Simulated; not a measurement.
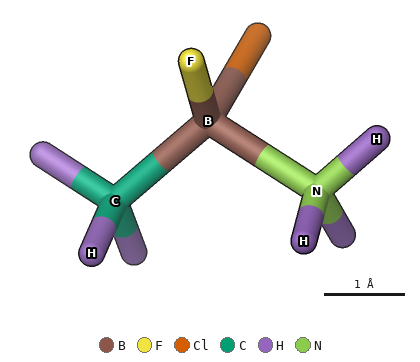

Fig. 1: The starting structure (stick view, seen at a tilt). Bond lengths as drawn: B–C 1.59 Å, B–Cl 1.88 Å, B–F 1.38 Å, B–N 1.66 Å, C–H 1.10 to 1.11 Å and H–N 1.02 Å.

CH$_{6}$BClFN: nudged elastic band

The run: nudged elastic band of CH$_{6}$BClFN. Method and program: RKS r2SCAN/def2-SVP.

It belongs to a series of runs on one base structure; here: band between the two ends.

**What the program printed**
```
Engine: dft, aarch64-unknown-linux-gnu
Functional definition: r2SCAN
  parameter k0 = 0.174
  parameter k1 = 0.065
  parameter a1 = 4.9479
  exchange = r2scan_x(k0 = k0, k1 = k1, a1 = a1)
  correlation = r2scan_c
1175 factors; their error is unknown
mean field evaluation 1: about -18523.3023 eV, gradient 6.5e1 eV
mean field evaluation 2: about -18516.4650 eV, gradient 8.3e1 eV
mean field evaluation 4: about -18532.3504 eV, gradient 3.1e0 eV
mean field evaluation 8: about -18532.3775 eV, gradient 7.8e-2 eV
mean field evaluation 16: about -18532.3223 eV, gradient 5.4e-5 eV
mean field -18532.32232894 eV, -681.0502839294 hartree, gradient 5.4e-5 eV, S^2 0.000000; 0 other end points of the search recorded, 0 dependent functions left out
the calculation of the forces begins
reference -18532.32233779 eV, -681.0502842544 hartree; 25, 25 occupied and 79, 79 virtual orbitals, 1175 factors
1175 factors; their error is unknown
mean field evaluation 32: about -18531.2898 eV, gradient 1.2e-4 eV
mean field -18531.28983244 eV, -681.0123403829 hartree, gradient 3.2e-5 eV, S^2 0.000000; 0 other end points of the search recorded, 0 dependent functions left out
[... from here on the field's lines of each further geometry are left out, up to the last ...]
NEB iter   1: max|band force component| = 5.129e1 eV/Å  barrier→ = 8.7537 eV  barrier← = 7.7212 eV  Δτ_max = 0.1995 Å  (256 SCF iters)
NEB iter   2: max|band force component| = 4.984e0 eV/Å  barrier→ = 3.0994 eV  barrier← = 2.0669 eV  Δτ_max = 0.2000 Å  (244 SCF iters)
NEB iter   3: max|band force component| = 4.048e0 eV/Å  barrier→ = 2.0422 eV  barrier← = 1.0097 eV  Δτ_max = 0.2000 Å  (219 SCF iters)
NEB iter   4: max|band force component| = 3.590e0 eV/Å  barrier→ = 1.7188 eV  barrier← = 0.6863 eV  Δτ_max = 0.1947 Å  (230 SCF iters)
NEB iter   5: max|band force component| = 3.075e0 eV/Å  barrier→ = 1.4527 eV  barrier← = 0.4202 eV  Δτ_max = 0.1498 Å  (206 SCF iters)
NEB iter   6: max|band force component| = 2.021e0 eV/Å  barrier→ = 1.4237 eV  barrier← = 0.3912 eV  Δτ_max = 0.1373 Å  (200 SCF iters)
NEB iter   7: max|band force component| = 5.036e-1 eV/Å  barrier→ = 1.3637 eV  barrier← = 0.3312 eV  Δτ_max = 0.0743 Å  (205 SCF iters)
NEB iter   8: max|band force component| = 4.984e-1 eV/Å  barrier→ = 1.3087 eV  barrier← = 0.2762 eV  CI = image 6  Δτ_max = 0.2000 Å  (208 SCF iters)
NEB iter   9: max|band force component| = 5.608e-1 eV/Å  barrier→ = 1.4694 eV  barrier← = 0.4369 eV  CI = image 6  Δτ_max = 0.0982 Å  (218 SCF iters)
NEB iter  10: max|band force component| = 5.411e-1 eV/Å  barrier→ = 1.4599 eV  barrier← = 0.4274 eV  CI = image 6  Δτ_max = 0.0629 Å  (206 SCF iters)
NEB iter  11: max|band force component| = 3.882e-1 eV/Å  barrier→ = 1.4654 eV  barrier← = 0.4329 eV  CI = image 6  Δτ_max = 0.0431 Å  (202 SCF iters)
NEB iter  12: max|band force component| = 9.581e-2 eV/Å  barrier→ = 1.4575 eV  barrier← = 0.4250 eV  CI = image 6  Δτ_max = 0.0344 Å  (212 SCF iters)
NEB iter  13: max|band force component| = 1.382e-1 eV/Å  barrier→ = 1.4570 eV  barrier← = 0.4245 eV  CI = image 6  Δτ_max = 0.0172 Å  (214 SCF iters)
NEB iter  14: max|band force component| = 8.457e-2 eV/Å  barrier→ = 1.4566 eV  barrier← = 0.4241 eV  CI = image 6  Δτ_max = 0.0168 Å  (206 SCF iters)
NEB iter  15: max|band force component| = 7.723e-2 eV/Å  barrier→ = 1.4566 eV  barrier← = 0.4241 eV  CI = image 6  Δτ_max = 0.0059 Å  (205 SCF iters)
the calculation of the forces begins
reference -18531.22580952 eV, -681.0099875840 hartree; 25, 25 occupied and 79, 79 virtual orbitals, 1175 factors
1175 factors; their error is unknown
mean field evaluation 1024: about -18530.8659 eV, gradient 1.5e-5 eV
mean field -18530.86589949 eV, -680.9967611340 hartree, gradient 1.5e-5 eV, S^2 0.000000; 1 other end points of the search recorded, 0 dependent functions left out
the calculation of the forces begins
reference -18530.86590808 eV, -680.9967614498 hartree; 25, 25 occupied and 79, 79 virtual orbitals, 1175 factors
NEB iter  16: max|band force component| = 8.247e-3 eV/Å  barrier→ = 1.4564 eV  barrier← = 0.4239 eV  CI = image 6  Δτ_max = 0.0000 Å  (381 SCF iters)
```

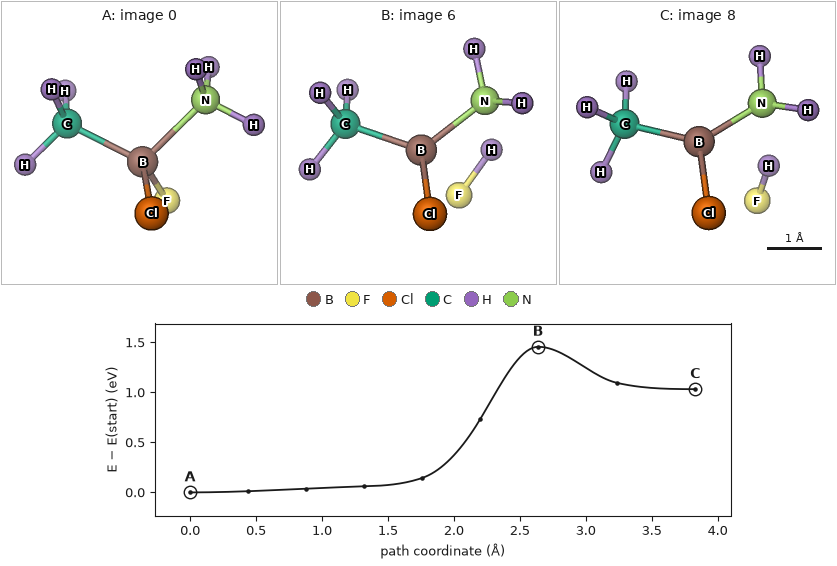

Fig. 2: Images of the last band (counted from 0; ball-and-stick, seen at a tilt) above the energy along the path; the line is a cubic interpolation that uses the forces. The highest image is number 6, 1.456 eV above the start and 0.424 eV above the end (the climbing image); the end lies 1.032 eV above the start. The path is 3.83 Å long. The band converged in 16 iterations.

```
Total energy: -18530.86590808 eV, -680.9967614498 hartree
Atom 0 at     0.089652    -0.388543    -0.026479 Å, force    -0.002760     0.001110     0.000691 eV/Å
Atom 1 at    -0.215263     0.189367     1.689063 Å, force    -0.001118    -0.000331    -0.001630 eV/Å
Atom 2 at     1.612549     0.433958    -0.527488 Å, force     0.002091     0.000688    -0.001455 eV/Å
Atom 3 at    -1.247625    -0.106954    -0.793875 Å, force     0.001043    -0.000646    -0.002384 eV/Å
Atom 4 at    -2.116897    -0.585403    -0.314119 Å, force     0.000343     0.000077     0.000577 eV/Å
Atom 5 at    -1.448356     0.972428    -0.864941 Å, force     0.000235    -0.000014     0.000259 eV/Å
Atom 6 at    -1.174722    -0.491431    -1.825712 Å, force    -0.000733     0.000490     0.000937 eV/Å
Atom 7 at     0.314273    -1.740399     0.619772 Å, force     0.001075    -0.000217     0.004381 eV/Å
Atom 8 at    -0.362565    -2.468773     0.401649 Å, force     0.001257    -0.001488    -0.002965 eV/Å
Atom 9 at     1.264631    -2.104116     0.587574 Å, force    -0.000940    -0.001898    -0.003003 eV/Å
Atom 10 at     0.018323    -0.874133     1.656754 Å, force    -0.000494     0.002230     0.004591 eV/Å
Dipole moment:    -0.157024    -0.765393    -0.005240 e Å
this run last wrote the band of iteration 16 to [file]
```

**The last band as extended XYZ (Å, eV, eV/Å)**
```
11
Properties=species:S:1:pos:R:3:forces:R:3 image=0 energy=-18532.32233
B    -0.1079   -0.0972    0.3149    0.0007  -0.0013  -0.0034
F    -0.4986    0.4339    1.5297   -0.0002  -0.0019  -0.0015
Cl    1.5392    0.6068   -0.2571   -0.0019   0.0012   0.0014
C    -1.2281   -0.1369   -0.8156    0.0015   0.0031   0.0027
H    -2.1566   -0.6203   -0.4607   -0.0006   0.0000  -0.0001
H    -1.4953    0.8944   -1.0972    0.0011  -0.0030   0.0012
H    -0.9063   -0.6443   -1.7400    0.0009   0.0003  -0.0008
N     0.3196   -1.6543    0.7130   -0.0007   0.0028  -0.0019
H    -0.4813   -2.1802    1.0738    0.0012   0.0014   0.0023
H     0.7057   -2.1468   -0.0950   -0.0017  -0.0024  -0.0003
H     1.0436   -1.6190    1.4364   -0.0002  -0.0002   0.0003
11
Properties=species:S:1:pos:R:3:forces:R:3 image=1 energy=-18532.31035
B    -0.0903   -0.0969    0.2957   -0.0020  -0.0004   0.0030
F    -0.4400    0.4617    1.5109   -0.0084  -0.0034   0.0020
Cl    1.5535    0.5709   -0.3296   -0.0009   0.0045   0.0108
C    -1.2439   -0.1328   -0.7998    0.0022  -0.0004  -0.0024
H    -2.1742   -0.5733   -0.3966    0.0007  -0.0017  -0.0068
H    -1.4873    0.8975   -1.1050    0.0025  -0.0006  -0.0032
H    -0.9712   -0.6805   -1.7169    0.0068   0.0001  -0.0017
N     0.3214   -1.6580    0.7111   -0.0004   0.0004   0.0002
H    -0.5034   -2.2473    0.8530   -0.0040   0.0064   0.0242
H     0.9161   -2.0783   -0.0061   -0.0203  -0.0070  -0.0153
H     0.8533   -1.6270    1.5855    0.0237   0.0022  -0.0108
11
Properties=species:S:1:pos:R:3:forces:R:3 image=2 energy=-18532.28457
B    -0.0696   -0.0973    0.2734   -0.0037  -0.0014   0.0058
F    -0.3806    0.4989    1.4820   -0.0119  -0.0035   0.0031
Cl    1.5761    0.5205   -0.3994   -0.0006   0.0072   0.0145
C    -1.2470   -0.1242   -0.7962    0.0030  -0.0009  -0.0027
H    -2.1734   -0.5501   -0.3685    0.0003   0.0011  -0.0068
H    -1.4843    0.9074   -1.1018    0.0050  -0.0014  -0.0074
H    -1.0016   -0.6814   -1.7152    0.0075  -0.0038   0.0001
N     0.3093   -1.6666    0.7237   -0.0021   0.0016   0.0004
H    -0.4872   -2.3028    0.6391   -0.0123   0.0066   0.0266
H     1.0864   -2.0206    0.1616   -0.0180  -0.0085  -0.0265
H     0.6059   -1.6477    1.7035    0.0328   0.0031  -0.0070
11
Properties=species:S:1:pos:R:3:forces:R:3 image=3 energy=-18532.26200
B    -0.0430   -0.1034    0.2468   -0.0101   0.0020   0.0121
F    -0.3086    0.5338    1.4467   -0.0054   0.0091   0.0022
Cl    1.6060    0.4467   -0.4733    0.0006   0.0012   0.0073
C    -1.2434   -0.1098   -0.7971    0.0025  -0.0005  -0.0020
H    -2.1639   -0.5373   -0.3586   -0.0029   0.0054  -0.0012
H    -1.4801    0.9289   -1.0783    0.0037  -0.0027  -0.0141
H    -1.0197   -0.6513   -1.7309    0.0080  -0.0116   0.0089
N     0.2871   -1.6775    0.7428   -0.0026   0.0041  -0.0046
H    -0.4274   -2.3492    0.4539   -0.0086   0.0079   0.0064
H     1.1969   -1.9779    0.3845   -0.0075   0.0044  -0.0201
H     0.3299   -1.6670    1.7655    0.0221  -0.0192   0.0051
11
Properties=species:S:1:pos:R:3:forces:R:3 image=4 energy=-18532.17781
B    -0.0054   -0.1500    0.1825   -0.0493   0.1323   0.0899
F    -0.2634    0.4614    1.4175   -0.0038   0.2178  -0.1149
Cl    1.6286    0.4210   -0.5203    0.0077  -0.0451  -0.0305
C    -1.2417   -0.1028   -0.8126   -0.0067   0.0126   0.0046
H    -2.1305   -0.5893   -0.3706   -0.0197   0.0174  -0.0177
H    -1.5027    0.9583   -0.9539   -0.0455  -0.0005  -0.0665
H    -1.0696   -0.5329   -1.8119    0.0617  -0.0326   0.0331
N     0.2903   -1.6968    0.7328   -0.0137   0.0208   0.0414
H    -0.3552   -2.4201    0.4102   -0.0012   0.0362  -0.0267
H     1.2559   -2.0075    0.6034   -0.0108   0.0635  -0.0536
H     0.1276   -1.5053    1.7251    0.0812  -0.4224   0.1410
11
Properties=species:S:1:pos:R:3:forces:R:3 image=5 energy=-18531.59041
B     0.0374   -0.2482    0.1073   -0.2770   0.7396   0.6930
F    -0.2402    0.2922    1.5063    0.0075   0.5469  -0.9894
Cl    1.6207    0.4418   -0.5136    0.0530  -0.0359  -0.0538
C    -1.2424   -0.1091   -0.8061   -0.0042   0.0216  -0.0035
H    -2.1187   -0.5922   -0.3394   -0.0335   0.0355  -0.0171
H    -1.4671    0.9656   -0.8895   -0.0958   0.0074  -0.0566
H    -1.1355   -0.5019   -1.8297    0.0919  -0.0235   0.0354
N     0.3035   -1.7187    0.6970   -0.0697   0.1004   0.3811
H    -0.3605   -2.4476    0.4299   -0.0357   0.1171   0.1573
H     1.2617   -2.0668    0.6283   -0.0370   0.1353   0.1152
H     0.0751   -1.1791    1.6116    0.4005  -1.6444  -0.2616
11
Properties=species:S:1:pos:R:3:forces:R:3 image=6 energy=-18530.86590
B     0.0897   -0.3885   -0.0265   -0.0028   0.0011   0.0007
F    -0.2153    0.1894    1.6891   -0.0011  -0.0003  -0.0016
Cl    1.6125    0.4340   -0.5275    0.0021   0.0007  -0.0015
C    -1.2476   -0.1070   -0.7939    0.0010  -0.0006  -0.0024
H    -2.1169   -0.5854   -0.3141    0.0003   0.0001   0.0006
H    -1.4484    0.9724   -0.8649    0.0002   0.0000   0.0003
H    -1.1747   -0.4914   -1.8257   -0.0007   0.0005   0.0009
N     0.3143   -1.7404    0.6198    0.0011  -0.0002   0.0044
H    -0.3626   -2.4688    0.4016    0.0013  -0.0015  -0.0030
H     1.2646   -2.1041    0.5876   -0.0009  -0.0019  -0.0030
H     0.0183   -0.8741    1.6568   -0.0005   0.0022   0.0046
11
Properties=species:S:1:pos:R:3:forces:R:3 image=7 energy=-18531.22580
B     0.1530   -0.5394   -0.2668    0.0392  -0.0959  -0.1542
F    -0.2664    0.1974    2.0763   -0.0531   0.0003   0.2561
Cl    1.6237    0.4050   -0.6061    0.0075  -0.0031  -0.0366
C    -1.2392   -0.1189   -0.8314    0.0088  -0.0126  -0.0328
H    -2.0825   -0.5876   -0.3004    0.0252  -0.0151  -0.0051
H    -1.3859    0.9706   -0.8312    0.0355  -0.0086   0.0174
H    -1.2807   -0.4484   -1.8849   -0.0569   0.0257  -0.0449
N     0.3432   -1.7614    0.4493    0.0179  -0.0142  -0.1080
H    -0.3862   -2.4685    0.4453   -0.0038  -0.0019   0.0251
H     1.2751   -2.1429    0.5810    0.0149  -0.0111   0.0040
H    -0.0201   -0.6699    1.7710   -0.0353   0.1364   0.0790
11
Properties=species:S:1:pos:R:3:forces:R:3 image=8 energy=-18531.28983
B     0.1588   -0.6105   -0.3845    0.0019  -0.0009  -0.0087
F    -0.2578    0.1838    2.3120    0.0038  -0.0079  -0.0042
Cl    1.6317    0.2853   -0.8358   -0.0036  -0.0035   0.0028
C    -1.2422   -0.1421   -0.8874    0.0113  -0.0185   0.0065
H    -2.0752   -0.7342   -0.4789   -0.0045  -0.0006  -0.0051
H    -1.4065    0.9151   -0.6263   -0.0046   0.0095   0.0055
H    -1.2829   -0.1981   -1.9884   -0.0018   0.0037  -0.0054
N     0.3437   -1.7465    0.4441   -0.0038   0.0246   0.0051
H    -0.4088   -2.4127    0.5898   -0.0005  -0.0043  -0.0010
H     1.2684   -2.1232    0.6298    0.0036  -0.0118  -0.0012
H     0.0047   -0.5810    1.8276   -0.0017   0.0096   0.0055
```

The run was set up as follows.

**Input file**
```yaml
crystal:
  periodic: [false, false, false]
  atoms:
    - { symbol: B, position_ang: [-0.107939, -0.097198, 0.31487] }
    - { symbol: F, position_ang: [-0.49857, 0.433871, 1.529683] }
    - { symbol: Cl, position_ang: [1.539156, 0.606754, -0.257137] }
    - { symbol: C, position_ang: [-1.2281, -0.136885, -0.815575] }
    - { symbol: H, position_ang: [-2.156556, -0.620319, -0.460678] }
    - { symbol: H, position_ang: [-1.495291, 0.89437, -1.097171] }
    - { symbol: H, position_ang: [-0.906256, -0.644313, -1.74002] }
    - { symbol: "N", position_ang: [0.319598, -1.654298, 0.713047] }
    - { symbol: H, position_ang: [-0.481336, -2.180177, 1.073842] }
    - { symbol: H, position_ang: [0.705715, -2.146788, -0.095022] }
    - { symbol: H, position_ang: [1.043578, -1.619015, 1.43636] }
basis:
  gaussian: { orbitals: def2-SVP }
hamiltonian:
  xc: r2scan
neb:
  order_check: false
  images: 7
  f_tol: 0.05
  max_iterations: 60
  final_atoms:
    - { symbol: B, position_ang: [0.15884563, -0.61052386, -0.38446366] }
    - { symbol: F, position_ang: [-0.25775345, 0.18380447, 2.31204139] }
    - { symbol: Cl, position_ang: [1.63172017, 0.28532652, -0.8358062] }
    - { symbol: C, position_ang: [-1.24219587, -0.14211114, -0.88740193] }
    - { symbol: H, position_ang: [-2.07523109, -0.73418915, -0.47887938] }
    - { symbol: H, position_ang: [-1.40649082, 0.91513167, -0.6262586] }
    - { symbol: H, position_ang: [-1.28292964, -0.19806629, -1.98838609] }
    - { symbol: "N", position_ang: [0.34365508, -1.74646929, 0.44413201] }
    - { symbol: H, position_ang: [-0.40876298, -2.41267417, 0.58978723] }
    - { symbol: H, position_ang: [1.26842092, -2.12321777, 0.62982735] }
    - { symbol: H, position_ang: [0.00472104, -0.58100899, 1.82760686] }
  initial_path:
    images:
      - { positions_ang: [[-0.107939, -0.097198, 0.31487], [-0.49857, 0.433871, 1.529683], [1.539156, 0.606754, -0.257137], [-1.2281, -0.136885, -0.815575], [-2.156556, -0.620319, -0.460678], [-1.495291, 0.89437, -1.097171], [-0.906256, -0.644313, -1.74002], [0.319598, -1.654298, 0.713047], [-0.481336, -2.180177, 1.073842], [0.705715, -2.146788, -0.095022], [1.043578, -1.619015, 1.43636]] }
      - { positions_ang: [[-0.07566372, -0.07557706, 0.23437931], [-0.38540056, 0.33561978, 1.56245303], [1.57119055, 0.43374647, -0.41030311], [-1.25372186, -0.10166232, -0.82741177], [-2.09914585, -0.69090248, -0.50284917], [-1.60151334, 0.89816641, -0.97508789], [-0.95065522, -0.47939831, -1.79127868], [0.32358134, -1.66928853, 0.69535527], [-0.42126348, -2.26781853, 0.87775512], [0.80235809, -2.07854904, 0.27053974], [0.82423304, -1.46833438, 1.46864715]] }
      - { positions_ang: [[-0.04338844, -0.05395612, 0.15388862], [-0.27223111, 0.23736855, 1.59522305], [1.60322511, 0.26073894, -0.56346922], [-1.27934372, -0.06643964, -0.83924854], [-2.0417357, -0.76148596, -0.54502034], [-1.70773567, 0.90196282, -0.85300479], [-0.99505445, -0.31448362, -1.84253737], [0.32756469, -1.68427907, 0.67766355], [-0.36119096, -2.35546006, 0.68166825], [0.89900119, -2.01031008, 0.63610149], [0.60488807, -1.31765376, 1.5009343]] }
      - { positions_ang: [[-0.01111316, -0.03233519, 0.07339793], [-0.15906167, 0.13911733, 1.62799308], [1.63525966, 0.08773141, -0.71663534], [-1.30496557, -0.03121696, -0.8510853], [-1.98432556, -0.83206944, -0.58719152], [-1.81395801, 0.90575923, -0.73092168], [-1.03945367, -0.14956892, -1.89379605], [0.33154803, -1.6992696, 0.65997182], [-0.30111844, -2.44310159, 0.48558137], [0.99564428, -1.94207112, 1.00166323], [0.38554311, -1.16697314, 1.53322144]] }
      - { positions_ang: [[0.02116212, -0.01071425, -0.00709275], [-0.04589223, 0.0408661, 1.66076311], [1.66729422, -0.08527612, -0.86980145], [-1.33058743, 0.00400572, -0.86292207], [-1.92691541, -0.90265292, -0.62936269], [-1.92018035, 0.90955564, -0.60883858], [-1.0838529, 0.01534577, -1.94505473], [0.33553137, -1.71426013, 0.6422801], [-0.24104592, -2.53074312, 0.2894945], [1.09228737, -1.87383216, 1.36722498], [0.16619815, -1.01629252, 1.56550859]] }
      - { positions_ang: [[0.055583, -0.16066665, -0.10143548], [-0.09885753, 0.0766007, 1.82358268], [1.65840071, 0.00737454, -0.86130264], [-1.30848954, -0.0325235, -0.86904204], [-1.96399433, -0.86053698, -0.59174186], [-1.79175797, 0.91094965, -0.61319358], [-1.13362208, -0.03800725, -1.95588757], [0.3375623, -1.72231242, 0.59274308], [-0.28297518, -2.50122588, 0.36456768], [1.13632076, -1.93617857, 1.18287557], [0.12582887, -0.90747164, 1.63103316]] }
      - { positions_ang: [[0.09000388, -0.31061905, -0.1957782], [-0.15182284, 0.11233529, 1.98640225], [1.64950719, 0.1000252, -0.85280382], [-1.28639165, -0.06905271, -0.875162], [-2.00107325, -0.81842104, -0.55412103], [-1.66333558, 0.91234366, -0.61754859], [-1.18339127, -0.09136026, -1.96672041], [0.33959323, -1.73036471, 0.54320605], [-0.32490445, -2.47170865, 0.43964087], [1.18035414, -1.99852497, 0.99852616], [0.08545959, -0.79865075, 1.69655773]] }
      - { positions_ang: [[0.12442476, -0.46057146, -0.29012093], [-0.20478815, 0.14806988, 2.14922182], [1.64061368, 0.19267586, -0.84430501], [-1.26429376, -0.10558193, -0.88128197], [-2.03815217, -0.7763051, -0.51650021], [-1.5349132, 0.91373766, -0.6219036], [-1.23316045, -0.14471327, -1.97755325], [0.34162415, -1.738417, 0.49366903], [-0.36683371, -2.44219141, 0.51471405], [1.22438753, -2.06087137, 0.81417676], [0.04509032, -0.68982987, 1.76208229]] }
      - { positions_ang: [[0.15884563, -0.61052386, -0.38446366], [-0.25775345, 0.18380447, 2.31204139], [1.63172017, 0.28532652, -0.8358062], [-1.24219587, -0.14211114, -0.88740193], [-2.07523109, -0.73418915, -0.47887938], [-1.40649082, 0.91513167, -0.6262586], [-1.28292964, -0.19806629, -1.98838609], [0.34365508, -1.74646929, 0.44413201], [-0.40876298, -2.41267417, 0.58978723], [1.26842092, -2.12321777, 0.62982735], [0.00472104, -0.58100899, 1.82760686]] }
```

Command:
```bash
dft run input.yaml --threads 4 --pin off --max-ram 5120MiB --backend cpu --events-out ev --progress --plain --runs-dir out
```

**Key numbers**

```json
{"quantity": "outcome", "value": "converged"}
{"quantity": "highest image above the start", "value": "1.456 eV"}
{"quantity": "highest image above the end", "value": "0.424 eV"}
{"quantity": "hardware", "value": "4 threads of Arm Neoverse V2, 24 GiB of memory available, shared host"}
{"quantity": "wall time", "value": "3.4 min (CPU time 13 min)"}
{"quantity": "peak memory", "value": "0.18 GiB"}
```

**Notes**

Whether the highest image is a saddle point, and of what order, was not checked.
